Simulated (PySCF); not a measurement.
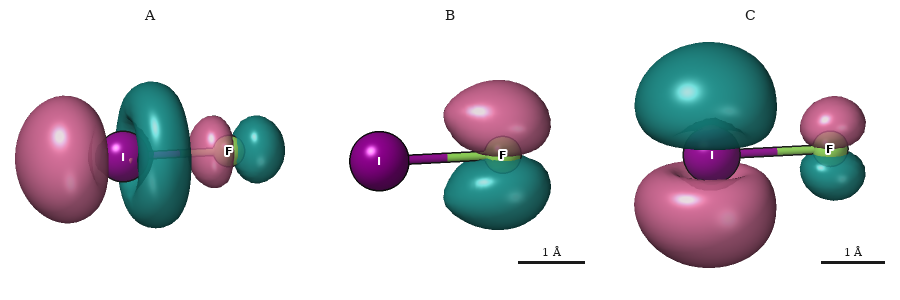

Figure 1: IF. Three frontier orbitals, each drawn at the value that holds 80 % of its norm (teal and pink are the two phases), in no order; of a degenerate pair one member is drawn.

The calculation used PBE0/x2c-SVPall, spin-free X2C-1e, Gaussian nucleus, at a bond length of 1.949 Å (PySCF 2.14.0).

Label each orbital by symmetry, say whether it is occupied, and order them by energy.

Answer. Orbital B: π, occupied, −11.92 eV; mainly on F (85 %).
Orbital C: π, occupied, −7.97 eV; mainly on I (90 %).
Orbital A: σ, empty, −3.47 eV; mainly on I (80 %).
